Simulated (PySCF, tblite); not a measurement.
**C6H9BF2Se: geometry, infrared bands and NMR shifts**

Aim: predict the infrared bands and NMR shifts of C6H9BF2Se (`C#C[C@@H](C)[Se][C@H](C)B(F)F`).

Programs: tblite 0.8.0 and PySCF 2.14.0, with density-fitted response routines of our own. Each step states its level of theory. These are calculated values for one molecule in the gas phase, unless marked as measured. Atoms are numbered from 0 throughout.

## 1. The starting structure

19 atoms, charge 0, multiplicity 1; geometry from: force field or distance geometry start.

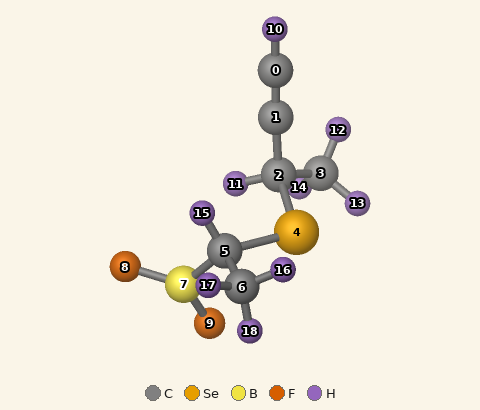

The starting geometry (carbon grey, selenium amber, boron yellow, fluorine orange, hydrogen purple), atoms numbered.

## 2. Relaxing the molecule with GFN2-xTB

The job: settings as JSON, then the geometry in Å.

```
{"job": {"kind": "relax", "xc": "GFN2-xTB", "basis": "xTB"}, "charge": 0, "multiplicity": 1}
C      2.697200     1.788800    -0.806100
C      2.066000     0.775300    -0.631800
C      1.340900    -0.490000    -0.378900
C      2.336400    -1.569600    -0.087800
Se     0.030900    -0.269300     1.049300
C     -1.551200     0.538400     0.227300
C     -2.429300     0.945000     1.394600
B     -2.272800    -0.499200    -0.731200
F     -2.604500    -0.183300    -2.105800
F     -2.245800    -1.917800    -0.349100
H      3.233100     2.695800    -0.955900
H      0.791300    -0.722500    -1.307100
H      3.347600    -1.121200    -0.143600
H      2.206900    -2.012300     0.940500
H      2.195300    -2.392100    -0.815600
H     -1.319900     1.443600    -0.345800
H     -1.745900     1.251800     2.204600
H     -3.126900     1.720900     1.082700
H     -2.959200     0.027000     1.752300
```

On the command line:

```console
$ OMP_NUM_THREADS=1 python probes_run.py task.json out
```

This one command runs all jobs of the session in turn.

Output:

```text
step      E/eV     max force
  0    -851.18001    3.770
  1    -851.75714    2.573
  2    -851.86488    3.811
  3    -852.00251    3.779
  4    -852.03204    1.683
  5    -852.09049    0.405
  6    -852.11128    0.338
  7    -852.13378    0.434
  8    -852.14370    0.224
  9    -852.15159    0.235
 10    -852.15831    0.207
 11    -852.16395    0.208
 12    -852.16856    0.176
 13    -852.17277    0.201
 14    -852.17703    0.218
 15    -852.18173    0.245
 16    -852.18689    0.204
 17    -852.19214    0.224
 18    -852.19734    0.242
 19    -852.20265    0.192
 20    -852.20749    0.163
 21    -852.21138    0.167
 22    -852.21462    0.152
 23    -852.21774    0.165
 24    -852.22106    0.129
 25    -852.22444    0.167
 26    -852.22789    0.161
 27    -852.23223    0.238
 28    -852.23794    0.280
 29    -852.24352    0.195
 30    -852.24788    0.147
 31    -852.25167    0.139
 32    -852.25595    0.213
 33    -852.26051    0.228
 34    -852.26341    0.171
 35    -852.26552    0.198
 36    -852.26711    0.096
 37    -852.26827    0.097
 38    -852.27073    0.154
 39    -852.27509    0.202
 40    -852.28056    0.199
 41    -852.28504    0.212
 42    -852.29039    0.191
 43    -852.29893    0.194
 44    -852.30383    0.256
 45    -852.30931    0.265
 46    -852.31315    0.208
 47    -852.31906    0.264
 48    -852.32309    0.170
 49    -852.32713    0.125
 50    -852.33016    0.150
 51    -852.33321    0.129
 52    -852.33695    0.137
 53    -852.34071    0.129
 54    -852.34445    0.123
 55    -852.34854    0.189
 56    -852.35455    0.199
 57    -852.36159    0.199
 58    -852.36855    0.179
 59    -852.37231    0.212
 60    -852.37680    0.181
 61    -852.37993    0.177
 62    -852.38541    0.118
 63    -852.38749    0.102
 64    -852.38966    0.113
 65    -852.39180    0.143
 66    -852.39532    0.188
 67    -852.39942    0.211
 68    -852.40392    0.159
 69    -852.40877    0.180
 70    -852.41544    0.255
 71    -852.42465    0.243
 72    -852.43295    0.243
 73    -852.43404    0.309
 74    -852.44178    0.205
 75    -852.44548    0.160
 76    -852.44925    0.116
 77    -852.45604    0.102
 78    -852.45822    0.167
 79    -852.46052    0.104
 80    -852.46227    0.101
 81    -852.46415    0.126
 82    -852.46573    0.165
 83    -852.46677    0.123
 84    -852.46803    0.104
 85    -852.46969    0.123
 86    -852.47177    0.193
 87    -852.47342    0.111
 88    -852.47460    0.074
 89    -852.47539    0.070
 90    -852.47602    0.063
 91    -852.47664    0.071
 92    -852.47725    0.067
 93    -852.47766    0.049
 94    -852.47788    0.044
 95    -852.47802    0.037
 96    -852.47817    0.033
 97    -852.47833    0.031
 98    -852.47850    0.034
 99    -852.47869    0.041
100    -852.47894    0.040
101    -852.47929    0.043
102    -852.47975    0.048
103    -852.48026    0.046
104    -852.48069    0.040
105    -852.48099    0.038
106    -852.48122    0.032
107    -852.48143    0.034
108    -852.48162    0.034
109    -852.48177    0.071
110    -852.48191    0.026
111    -852.48205    0.029
112    -852.48216    0.027
113    -852.48234    0.038
114    -852.48256    0.036
115    -852.48277    0.033
116    -852.48293    0.028
117    -852.48305    0.030
118    -852.48316    0.028
119    -852.48327    0.024
120    -852.48335    0.018
121    -852.48339    0.015
122    -852.48342    0.011
123    -852.48344    0.012
124    -852.48347    0.014
125    -852.48350    0.011
126    -852.48353    0.012
127    -852.48358    0.016
128    -852.48365    0.019
129    -852.48374    0.024
130    -852.48384    0.024
131    -852.48393    0.021
132    -852.48398    0.016
133    -852.48402    0.015
134    -852.48407    0.018
135    -852.48413    0.023
136    -852.48419    0.019
137    -852.48423    0.014
138    -852.48425    0.015
139    -852.48428    0.016
140    -852.48431    0.020
141    -852.48434    0.016
142    -852.48437    0.012
143    -852.48438    0.010
144    -852.48440    0.012
145    -852.48442    0.014
146    -852.48444    0.010
147    -852.48446    0.012
148    -852.48448    0.013
149    -852.48450    0.013
150    -852.48454    0.016
151    -852.48459    0.016
152    -852.48463    0.015
153    -852.48465    0.014
154    -852.48465    0.012
155    -852.48466    0.008
```

The steps of the relaxation: (not every step is listed)

```tsv
step	energy from step 0 (eV)	largest force (eV/Å)
0	0.0000	3.7702
1	-0.5771	2.5734
2	-0.6849	3.8114
3	-0.8225	3.7795
4	-0.8520	1.6830
5	-0.9105	0.4047
6	-0.9313	0.3376
7	-0.9538	0.4335
8	-0.9637	0.2242
22	-1.0346	0.1522
36	-1.0871	0.0957
50	-1.1501	0.1495
64	-1.2097	0.1125
78	-1.2782	0.1669
92	-1.2972	0.0670
106	-1.3012	0.0317
120	-1.3033	0.0177
134	-1.3041	0.0181
148	-1.3045	0.0133
150	-1.3045	0.0158
151	-1.3046	0.0155
152	-1.3046	0.0145
153	-1.3046	0.0141
154	-1.3046	0.0120
155	-1.3046	0.0076
```

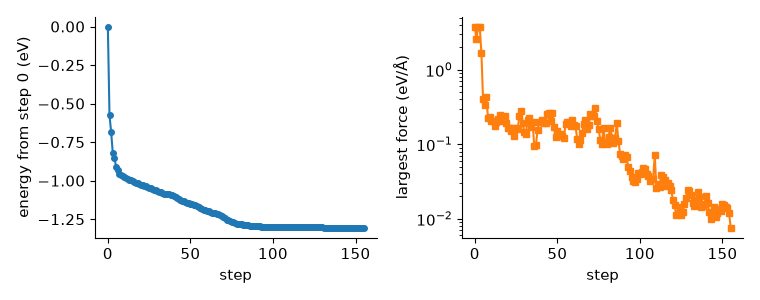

Energy and largest force along the relaxation.

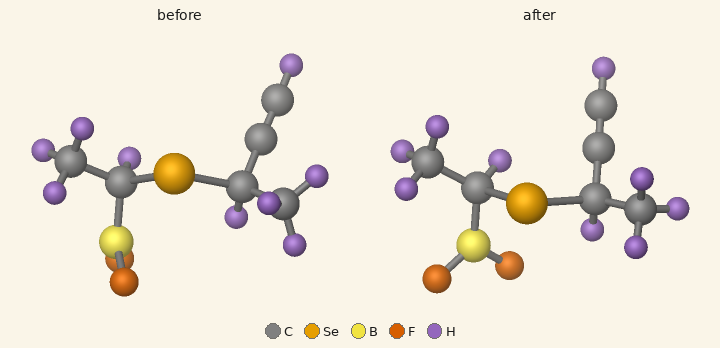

Before and after, at one scale.

Distances of close pairs at the start and the end, largest changes first:

```tsv
bond	before (Å)	after (Å)	change (Å)
B7–F9	1.469	1.320	-0.150
B7–F8	1.449	1.325	-0.124
C2–Se4	1.951	2.027	+0.076
Se4–C5	1.957	2.029	+0.072
C1–C2	1.480	1.437	-0.043
C3–H13	1.127	1.089	-0.038
C6–H18	1.119	1.089	-0.030
C2–C3	1.497	1.522	+0.025
```

The end geometry stands in the next job.

## 3. Vibrational analysis with GFN2-xTB

The job: settings as JSON, then the geometry in Å.

```
{"job": {"kind": "ir", "xc": "GFN2-xTB", "basis": "xTB"}, "charge": 0, "multiplicity": 1}
C      2.054759     1.885957    -0.488907
C      1.725194     0.733509    -0.495178
C      1.313866    -0.643599    -0.476215
C      2.467386    -1.586680    -0.163441
Se    -0.122256    -0.893009     0.932087
C     -1.433917     0.479549     0.215433
C     -2.267276     1.030986     1.359473
B     -2.136575    -0.450653    -0.826394
F     -1.624842    -0.681158    -2.026963
F     -3.213840    -1.162047    -0.553102
H      2.359066     2.889835    -0.500825
H      0.833461    -0.904950    -1.424543
H      3.231318    -1.502139    -0.934461
H      2.912677    -1.334353     0.797816
H      2.114404    -2.616123    -0.127301
H     -0.787713     1.249915    -0.211962
H     -1.627574     1.451958     2.133425
H     -2.924622     1.813673     0.984575
H     -2.883319     0.248581     1.799020
```

Output:

```text
mode    cm-1     km/mol
  1      27.4      0.39
  2      44.2      1.39
  3      64.8      1.52
  4      82.0      0.45
  5      97.1      0.55
  6     137.6      0.27
  7     168.5      0.93
  8     185.2      0.05
  9     206.5      0.18
 10     210.7      0.05
 11     230.8      0.15
 12     250.6      0.60
 13     356.7      1.97
 14     387.0     18.18
 15     458.5     20.80
 16     465.8     10.81
 17     476.9     10.47
 18     530.9      7.47
 19     548.1    117.35
 20     662.3     19.23
 21     669.8     17.25
 22     738.4      0.56
 23     887.6      1.41
 24     989.5     17.48
 25     995.4      6.44
 26    1027.0     15.79
 27    1069.6     18.85
 28    1075.0     12.19
 29    1098.7      5.12
 30    1107.8     22.05
 31    1148.4     18.95
 32    1204.4    186.72
 33    1262.2     65.11
 34    1272.0    300.08
 35    1305.2    220.42
 36    1399.6      8.29
 37    1407.8      3.67
 38    1474.5      5.68
 39    1479.3      5.03
 40    1482.2      5.84
 41    1485.9     10.19
 42    2267.9      2.02
 43    2914.6      7.42
 44    2946.9      5.31
 45    3017.8     24.76
 46    3021.0     23.53
 47    3023.1     18.27
 48    3023.9     21.83
 49    3028.5      6.97
 50    3030.9      9.92
 51    3395.7      6.86
```

The strongest bands and the atoms that carry them (share of the mass-weighted mode):

```tsv
cm⁻¹	km/mol	atoms
548	117.3	C5 47 %, B7 32 %
1108	22.1	C5 22 %, H15 20 %, C6 14 %
1204	186.7	B7 37 %, H15 33 %, F8 12 %
1262	65.1	H11 40 %, C2 25 %, B7 13 %
1272	300.1	B7 56 %, F9 14 %, H11 10 %
1305	220.4	C5 31 %, B7 31 %, H15 20 %
3018	24.8	H16 56 %, H17 34 %
3021	23.5	H17 51 %, H16 33 %
```

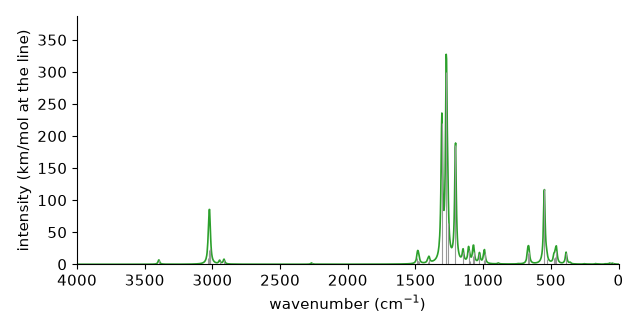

The infrared spectrum from these modes, unscaled. Lines are broadened to a width of 14 cm⁻¹ (Lorentzian).

## 4. NMR shieldings: PBE0/pcSseg-1

Same as in step 3 but for these lines:

```diff
@@ -1,2 +1,2 @@
-{"job": {"kind": "ir", "xc": "GFN2-xTB", "basis": "xTB"}, "charge": 0, "multiplicity": 1}
+{"job": {"kind": "nmr", "xc": "PBE0", "basis": "pcSseg-1"}, "charge": 0, "multiplicity": 1}
 C      2.054759     1.885957    -0.488907
```

Level: GIAO PBE0/pcSseg-1 NMR shielding, non-relativistic, gas phase.

Output:

```text
coarse grid: 76440 points
cycle   1  E = -2859.0096348125  dE =  9.726e-02  |g| = 9.646e-01  |ddm| = 4.158e+00
cycle   2  E = -2858.9632063010  dE =  4.643e-02  |g| = 1.014e+00  |ddm| = 1.129e+00
cycle   3  E = -2859.1066933889  dE = -1.435e-01  |g| = 1.816e-01  |ddm| = 6.785e-01
cycle   4  E = -2859.1109480976  dE = -4.255e-03  |g| = 7.600e-02  |ddm| = 1.702e-01
cycle   5  E = -2859.1121209685  dE = -1.173e-03  |g| = 3.051e-02  |ddm| = 6.941e-02
cycle   6  E = -2859.1123323236  dE = -2.114e-04  |g| = 4.759e-03  |ddm| = 2.363e-02
cycle   7  E = -2859.1123373065  dE = -4.983e-06  |g| = 1.426e-03  |ddm| = 5.287e-03
final grid: 163088 points
cycle   8  E = -2859.1123183232  dE =  5.201e-07  |g| = 2.114e-03  |ddm| = 5.339e-03
cycle   9  E = -2859.1123164078  dE =  1.915e-06  |g| = 3.422e-03  |ddm| = 5.641e-03
cycle  10  E = -2859.1123194885  dE = -3.081e-06  |g| = 4.668e-04  |ddm| = 3.420e-03
cycle  11  E = -2859.1123195388  dE = -5.032e-08  |g| = 9.704e-05  |ddm| = 3.650e-04
cycle  12  E = -2859.1123195409  dE = -2.068e-09  |g| = 1.389e-05  |ddm| = 8.294e-05
cycle  13  E = -2859.1123195409  dE = -3.365e-11  |g| = 3.211e-06  |ddm| = 1.300e-05
converged SCF energy = -2859.1123195409

GIAO shielding tensors (ppm)
atom      isotropic    diamagn.    paramagn.     s11        s22        s33       span
  0 C      106.297     258.437    -152.139     39.670     46.042    233.179    193.509
  1 C       96.348     265.497    -169.149    -10.712      0.451    299.303    310.015
  2 C      150.300     243.961     -93.661    122.424    159.232    169.244     46.820
  3 C      165.257     245.452     -80.194    149.439    158.090    188.243     38.803
  4 Se    1297.106    3001.686   -1704.580    889.757   1085.975   1915.587   1025.830
  5 C      156.453     255.198     -98.745    122.418    169.714    177.228     54.810
  6 C      171.343     244.404     -73.061    154.324    170.512    189.194     34.870
  7 B       76.271     194.770    -118.498     54.892     80.892     93.030     38.137
  8 F      268.352     470.307    -201.955    139.318    306.543    359.194    219.877
  9 F      274.912     465.747    -190.834    135.798    307.280    381.659    245.860
 10 H       29.649      34.796      -5.146     24.312     25.020     39.616     15.304
 11 H       27.724      30.806      -3.083     22.743     27.650     32.779     10.036
 12 H       29.923      26.792       3.131     25.072     26.860     37.837     12.765
 13 H       30.133      29.063       1.070     25.889     28.513     35.996     10.107
 14 H       30.362      29.150       1.213     24.758     28.856     37.473     12.715
 15 H       28.930      34.637      -5.707     23.395     29.249     34.147     10.751
 16 H       30.195      29.602       0.594     24.668     29.197     36.721     12.052
 17 H       30.143      27.419       2.724     24.839     26.741     38.848     14.010
 18 H       30.250      29.063       1.187     25.668     28.318     36.765     11.097
```

Wall time 2.6 min (1 thread of Intel Xeon at 2.50GHz, shared host); peak memory 1.1 GiB.

The references, computed at this level on geometries of the same kind, shield at (ppm): ¹H TMS 31.72, ¹³C TMS 186.9, ¹⁹F CFCl3 170.9, ¹¹B BF3·OEt2 100.1, ⁷⁷Se Me2Se 1758. Their shielding less the atom's gives the shift. The references are single molecules in the gas phase, so shifts against H2O, NH3, PH3, H3PO4 or CFCl3 are not on the usual liquid scales and can be off by tens of ppm. Atoms listed in one row are averaged.

```tsv
atoms	environment	σ (ppm)	δ (ppm)
C1	alkyne carbon	96.3	90.6
C0	terminal alkyne carbon	106.3	80.6
C2	propargylic sp3 CH bonded to Se	150.3	36.6
C5	sp3 CH bonded to B and Se	156.5	30.5
C3	methyl carbon	165.3	21.7
C6	methyl carbon	171.3	15.6
H11	hydrogen on a propargylic sp3 CH bonded to Se	27.72	3.99
H15	hydrogen on an sp3 CH bonded to B and Se	28.93	2.79
H10	hydrogen on a terminal alkyne carbon	29.65	2.07
H12, H13, H14	hydrogen on a methyl carbon	30.14	1.58
H16, H17, H18	hydrogen on a methyl carbon	30.20	1.52
Se4	selenium bonded to 2 C	1297	461
B7	boron bonded to C, 2 F	76.3	23.8
F8, F9	fluorine bonded to B	271.6	-100.7
```

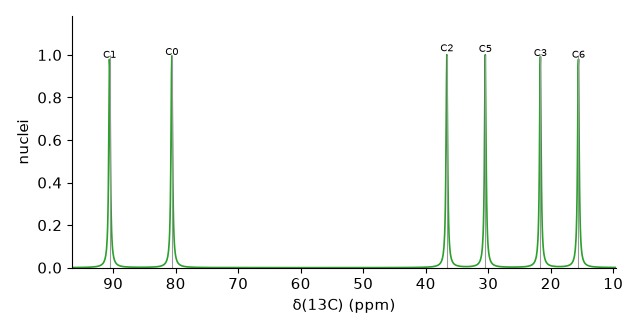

¹³C lines at the computed shifts, without couplings. Lines are broadened to a width of 0.30 ppm (Lorentzian).

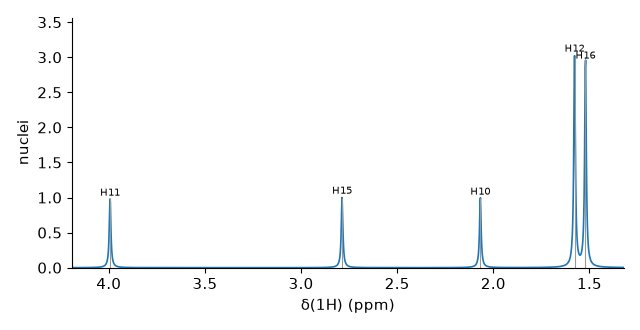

¹H lines at the computed shifts, without couplings. Lines are broadened to a width of 0.01 ppm (Lorentzian).

Charges from the same density, by scheme (e):

```tsv
atoms	Mulliken	IAO	Hirshfeld	ESP fit
C0	-0.37	-0.24	-0.11	-0.39
C1	0.36	-0.03	-0.04	-0.09
C2	-0.43	-0.20	-0.02	0.16
C3	-0.19	-0.41	-0.11	-0.34
Se4	-0.05	0.14	0.08	-0.20
C5	-0.56	-0.36	-0.11	0.12
C6	-0.20	-0.41	-0.12	-0.27
B7	0.83	0.68	0.27	0.48
F8, F9	-0.30	-0.32	-0.14	-0.26
```

IAO charges:

C0 -0.24; C1 -0.03; C2 -0.20; C3 -0.41; Se4 0.14; C5 -0.36; C6 -0.41; B7 0.68; F8 -0.32; F9 -0.32; H10 0.20; H11 0.18; H12 0.16; H13 0.15; H14 0.15; H15 0.17; H16 0.15; H17 0.15; H18 0.15

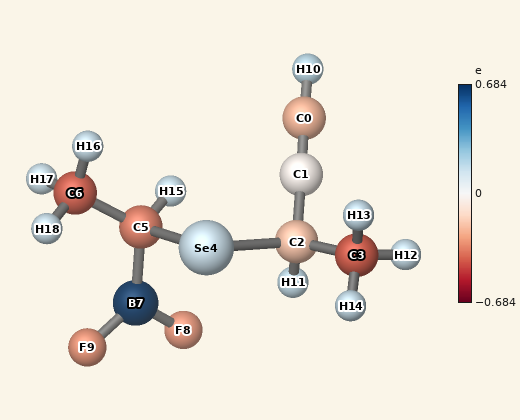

IAO charges, as colours on the atoms.

Mayer bond orders: C0–C1 2.51, C1–C2 0.89, C2–C3 1.03, C2–Se4 1.02, Se4–C5 0.98, C5–C6 1.03, C5–B7 0.89, B7–F8 1.08, B7–F9 1.12.

## 5. Summary of results

```
                                                                 quantity                                   value
                                strongest single infrared mode (GFN2-xTB)                   1272 cm⁻¹, 300 km/mol
                                             zero-point energy (GFN2-xTB)                           85.5 kcal/mol
                                   ¹³C shifts against TMS (PBE0/pcSseg-1)  90.6, 80.6, 36.6, 30.5, 21.7, 15.6 ppm
   ¹H shifts against TMS (PBE0/pcSseg-1, means over atoms taken as alike)        3.99, 2.79, 2.07, 1.58, 1.52 ppm
                                ⁷⁷Se shifts against Me2Se (PBE0/pcSseg-1)                                 461 ppm
                              ¹¹B shifts against BF3·OEt2 (PBE0/pcSseg-1)                                23.8 ppm
¹⁹F shifts against CFCl3 (PBE0/pcSseg-1, means over atoms taken as alike)                              -100.7 ppm
```

**Reading.** The optimisation took 155 steps and gained 1.305 eV; among the close pairs (by a distance rule), B7–F9 changed most, from 1.469 to 1.320 Å. No mode is imaginary among the 51: a minimum at this level. The strongest single mode, at 1272 cm⁻¹, moves mainly B7. GFN2-xTB is a fitted tight-binding method: band positions and strengths are rough. Its intensities can rank the bands wrongly. At PBE0/pcSseg-1: The largest span, 1026 ppm, is at Se4, where the paramagnetic term is -1705 ppm. Spin-orbit coupling is left out, which matters for shieldings and couplings at and beside the heavy atoms.
